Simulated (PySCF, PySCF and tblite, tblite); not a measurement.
# C₈H₁₂O₂: conformers and averaged spectra, part 4 of 4

PySCF and tblite. Atoms count from 0. The steps go on from the part before.

## 17. Averages: properties at WP04/6-31G*

The job: settings as JSON, then the geometry in Å.

```
{"job": {"study": "conf", "smiles": "C=C/C=C\\[C@H](C)OC(C)=O", "search": {"seed": 967, "n_embed": 200, "ff_keep": 26, "window": 3.0, "nmax": 10, "temps": [180, 230, 298.15, 330, 400], "t_ref": 298.15, "order": 0.001}, "level": {"nmr": {"xc": "WP04", "basis": "6-31G*"}, "sp": {"xc": "PBE0", "basis": "def2-SVP"}}, "kind": "conf"}, "charge": 0, "multiplicity": 1}
C     -3.800377    -0.933181    -1.211253
C     -2.583775    -0.640336    -0.762566
C     -1.551329    -0.074069    -1.602205
C     -0.334165     0.298478    -1.206165
C      0.194093     0.230305     0.194322
C     -0.229324     1.455903     1.009641
O      1.628245     0.186816     0.103777
C      2.291419    -0.409999     1.095400
C      3.774837    -0.394926     0.828567
O      1.767625    -0.905647     2.058258
H     -4.081219    -0.754088    -2.236399
H     -4.557630    -1.355928    -0.574039
H     -2.333255    -0.825115     0.272407
H     -1.819320     0.052526    -2.643255
H      0.363972     0.718765    -1.915519
H     -0.134972    -0.679941     0.711283
H      0.169424     1.382010     2.018753
H      0.150485     2.360477     0.540201
H     -1.313167     1.508178     1.055883
H      4.072664     0.574383     0.439740
H      4.313114    -0.624504     1.742880
H      4.002246    -1.150722     0.079441
```

Output:

```text
conformer  sym    E(xTB)   E(DFT)   G(298.15 K)  weight  dipole/D
    1     C1      0.000    0.000    0.000   0.7441    1.722
    2     C1      0.542    0.325    1.009   0.1355    1.856
    3     C1      1.127    0.996    1.248   0.0905    1.698
    4     C1      1.456    1.866    2.074   0.0225    1.812
    5     C1      2.326    2.617    2.944   0.0052    1.812
    6     C1      2.414    2.972    3.423   0.0023    1.757

mean shielding (ppm) by class
class atoms           180 K      230 K   298.15 K      330 K      400 K
  0 C  0             75.818     75.825      75.82     75.813     75.791
  1 C  1             64.386     64.278     64.162     64.121     64.054
  2 C  2             66.168     65.944     65.671     65.561     65.359
  3 C  3             62.383     62.446     62.548     62.594     62.686
  4 C  4            115.466    115.434    115.393    115.374    115.337
  5 C  5            162.803    162.832    162.881    162.907     162.97
  6 O  6            123.345    123.066    122.818    122.738    122.612
  7 C  7             27.978       28.0     28.022     28.029      28.04
  8 C  8            164.025    164.021    164.007    163.999    163.979
  9 O  9             -57.36    -57.611    -57.864    -57.961    -58.143
 10 H  10            27.735     27.738     27.741     27.741     27.741
 11 H  11            27.729      27.73      27.73     27.729     27.727
 12 H  12            26.276     26.238     26.197     26.183     26.162
 13 H  13            26.954     26.948      26.94     26.936     26.929
 14 H  14            27.098     27.092      27.08     27.073     27.056
 15 H  15            26.783     26.821     26.866     26.885      26.92
 16 H  16,17,18      31.336     31.331     31.324      31.32     31.313
 17 H  19,20,21      30.781      30.78      30.78      30.78     30.781
```

Wall time 4.3 min (1 thread of Arm Neoverse V2, shared host). This counts the runs that the step sums up.

The search (ETKDG and KDG, MMFF94s, GFN2-xTB) embedded 200 structures, kept 14 distinct ones after the force field and 11 after xTB; 6 were carried on (window 3.0 kcal/mol at the search's own energies). Energies: PBE0/def2-SVP with D3(BJ).

The conformers at 298 K:

```tsv
no.	group	mirror pair	ΔE xTB	ΔE DFT	ΔG	weight (%)	μ (D)	C0–C1–C2–C3 (°)	C2–C3–C4–O6 (°)	C5–C4–O6–C7 (°)	C4–O6–C7–O9 (°)	A, B, C (GHz)
1	C1	no	0.00	0.00	0.00	74.4	1.72	177	157	86	0	3.09, 0.57, 0.56
2	C1	no	0.54	0.33	1.01	13.6	1.86	178	-40	167	-3	1.53, 1.06, 0.82
3	C1	no	1.13	1.00	1.25	9.0	1.70	-180	-42	92	-1	2.00, 0.82, 0.66
4	C1	no	1.46	1.87	2.07	2.2	1.81	179	115	-62	0	2.64, 0.63, 0.59
5	C1	no	2.33	2.62	2.94	0.5	1.81	39	133	87	0	2.35, 0.70, 0.68
6	C1	no	2.41	2.97	3.42	0.2	1.76	-41	98	84	1	1.84, 0.93, 0.75
```

Energies in kcal/mol. ΔG holds xTB vibrations and rotation, symmetry numbers and mirror pairs.

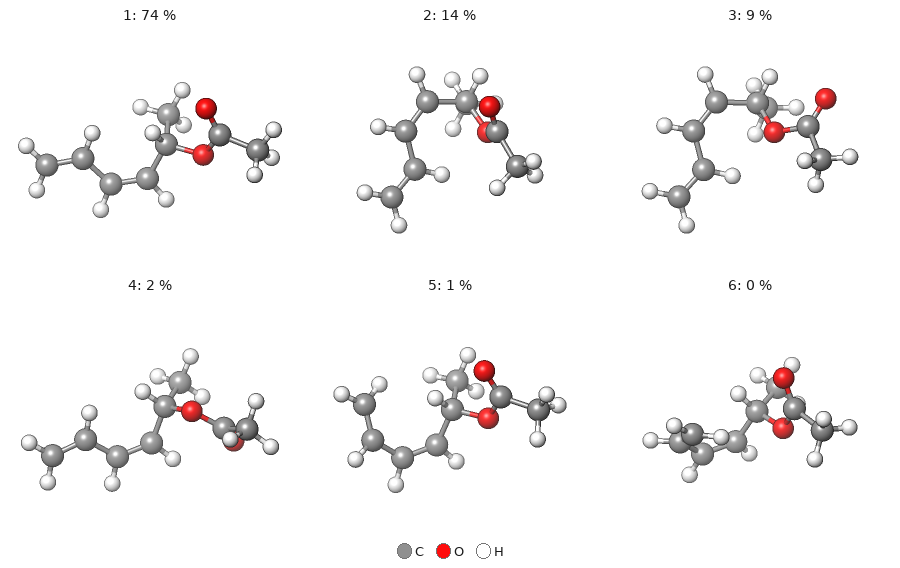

The conformers with their weights.

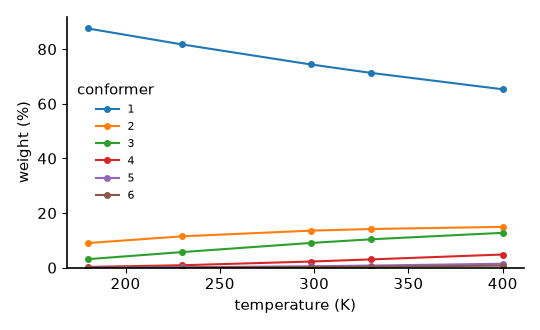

Weights against temperature.

How the weights hang on the way they are made:

```tsv
scheme	1	2	3	4	5	6	mean μ (D)
DFT free energy	74	14	9	2	1	0	1.74
DFT energy, symmetry counted	55	32	10	2	1	0	1.76
DFT energy alone	55	32	10	2	1	0	1.76
xTB energy, symmetry counted	60	24	9	5	1	1	1.76
xTB free energy	77	10	7	5	1	1	1.74
lowest conformer only	100	0	0	0	0	0	1.72
equal weights	17	17	17	17	17	17	1.78
conformers found from three starts alone	89	0	11	0	0	0	1.72
```

Shifts against references run at the same level (¹⁷O H2O 314.5, ¹H TMS 32.67, ¹³C TMS 186.1 ppm of shielding), by class of atoms, at 298 K:

```tsv
atoms	environment	no. 1	no. 2	no. 3	average
C7	ester carbonyl carbon	158.2	157.6	157.8	158.1
C3	alkene CH	123.7	124.6	120.8	123.5
C1	alkene CH	121.5	123.2	124.1	121.9
C2	alkene CH	119.5	122.2	125.0	120.4
C0	terminal =CH2 carbon	110.3	109.9	110.2	110.3
C4	allylic sp3 CH bonded to O	70.5	71.6	70.2	70.7
C5	methyl carbon	23.4	22.4	24.0	23.2
C8	methyl carbon α to a carbonyl	22.1	21.8	22.3	22.1
H12	hydrogen on an alkene CH	6.30	7.01	7.11	6.47
H15	hydrogen on an allylic sp3 CH bonded to O	5.98	5.10	5.60	5.80
H13	hydrogen on an alkene CH	5.71	5.72	5.89	5.73
H14	hydrogen on an alkene CH	5.56	5.67	5.46	5.59
H11	hydrogen on a terminal =CH2 carbon	4.94	4.89	4.94	4.94
H10	hydrogen on a terminal =CH2 carbon	4.94	4.85	4.90	4.93
H19, H20, H21	hydrogen on a methyl carbon α to a carbonyl	1.89	1.89	1.92	1.89
H16, H17, H18	hydrogen on a methyl carbon	1.32	1.39	1.37	1.34
O9	ester carbonyl oxygen	370.9	382.0	367.9	372.3
O6	ester alkoxy oxygen	190.1	201.1	190.3	191.6
```

Effective distances for nuclear Overhauser effects, ⟨r⁻⁶⟩^(−1/6) over all pairs of two classes (Å): H10···H11 1.83; H12···H15 2.34; H13···H14 2.39; H10···H13 2.44; H11···H12 2.44; H15···H16 2.60; H14···H15 2.73; H10···H12 3.06.

## 18. Outcome

What follows sums up all 4 parts.

| quantity | value |
| --- | --- |
| conformers | 6; the first in weight is no. 1 (C1), 74 % at 298 K |
| root-mean-square dipole | 1.74 D |
| averaged ¹³C shifts (WP04/6-31G*) | 158.1, 123.5, 121.9, 120.4, 110.3, 70.7, 23.2, 22.1 ppm |
| averaged ¹H shifts (WP04/6-31G*) | 6.47, 5.80, 5.73, 5.59, 4.94, 4.93, 1.89, 1.34 ppm |

In words: At 298 K conformer 1 holds 74 % of the ensemble (88 % at 180 K, 65 % at 400 K). Among conformers over 5 %, H15 differs by 0.88 ppm, while the average moves by 0.14 ppm from 180 to 400 K. Conformers 3, 4, 5 (12 % of the weight) have an imaginary mode: no true minimum, yet counted in the averages.
